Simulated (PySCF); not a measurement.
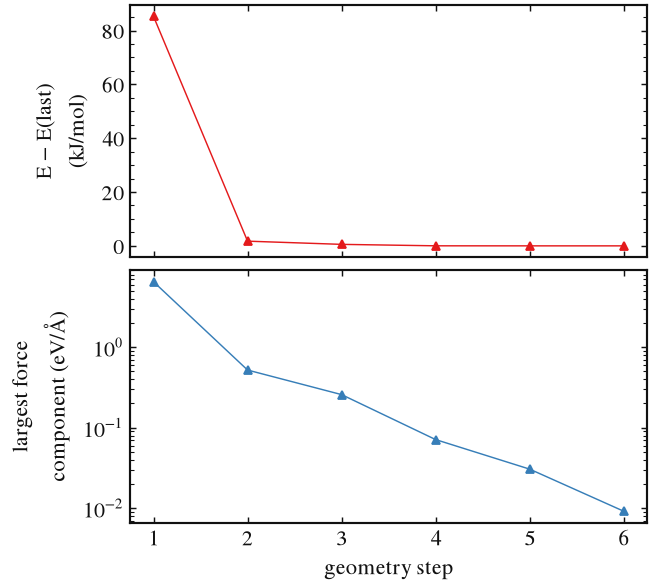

History of a geometry optimisation. The start has point group Cs, which is kept. A held symmetry can leave a saddle point.

The run: VO2H molecule, by PySCF, RKS-based PBE0, V def2-TZVP, O def2-TZVP, H def2-TZVP; non-relativistic Hamiltonian; density fitting.

> How did it end, and what did it gain?

The optimisation met its thresholds at geometry 6, counting the start as the first. The energy fell by about 85 kJ/mol from the first step to the last. The largest force component goes from about 6.5 eV/Å at the start to 9 × 10⁻³ eV/Å at the end.

The PySCF run behind this (4 atoms in its input) took 6.3 s on 4 threads (processor not recorded).
